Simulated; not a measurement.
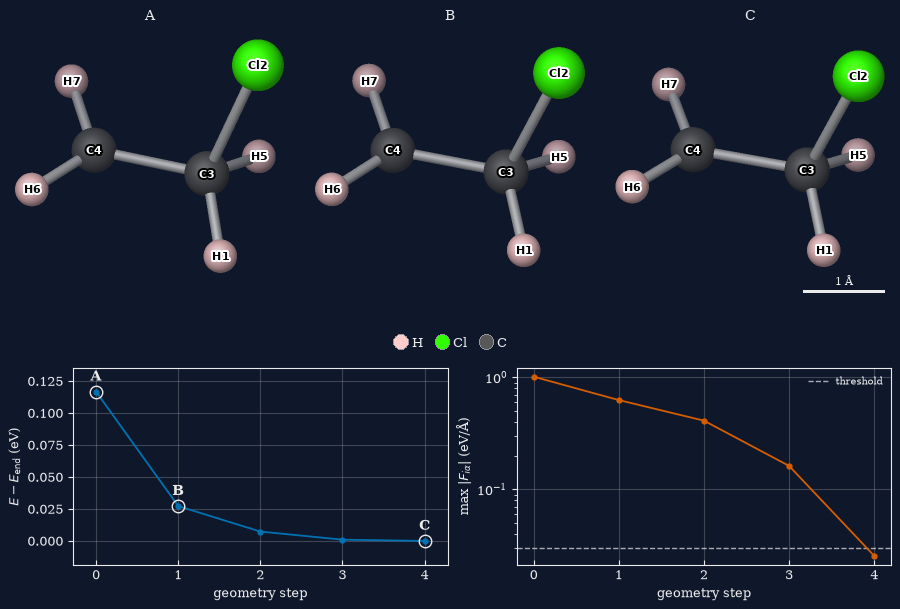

Frames of a relaxation of C$_{2}$H$_{4}$Cl (multiplicity 2), marked on the history of the run. Style: ball-and-stick. Shown at a tilt.

The run was meant to prepare an end point of a later path (reaction) calculation, from a guessed geometry; whether the relaxed structure still is that end point isn't judged here.

The calculation used UKS r2SCAN-D4/def2-SVP. Set-up: collinear spin; force threshold 0.03 eV/Å; at most 50 steps.

Describe the path.

The energy falls by 0.117 eV in 4 geometry steps. The largest force component goes from 1 to 0.025 eV/Å. The largest move after the best rigid fit is that of Cl2, 0.14 Å. Largest moves by element: Cl 0.14 Å, H 0.10 Å, C 0.05 Å. Near-neighbour distances that change, for instance: Cl2–C3 1.960 → 1.859 Å, C3–C4 1.455 → 1.464 Å. Bond angles that change, for instance: H1–C3–Cl2 113.2° → 104.6°, Cl2–C3–H5 100.3° → 104.5°, Cl2–C3–C4 106.2° → 110.0°. The run took 14 s on 2 threads of Arm Neoverse V1 (shared host), peak memory 0.16 GiB. From step 0 to 1: H1 moves most (0.13 Å), energy −0.089 eV. From step 1 to 4: H7 moves most (0.08 Å), energy −0.027 eV.

```tsv
step	E − E(0), eV	largest force component, eV/Å
0	0.0000	1.0150
1	-0.0895	0.6276
2	-0.1094	0.4111
3	-0.1158	0.1622
4	-0.1168	0.0255
```
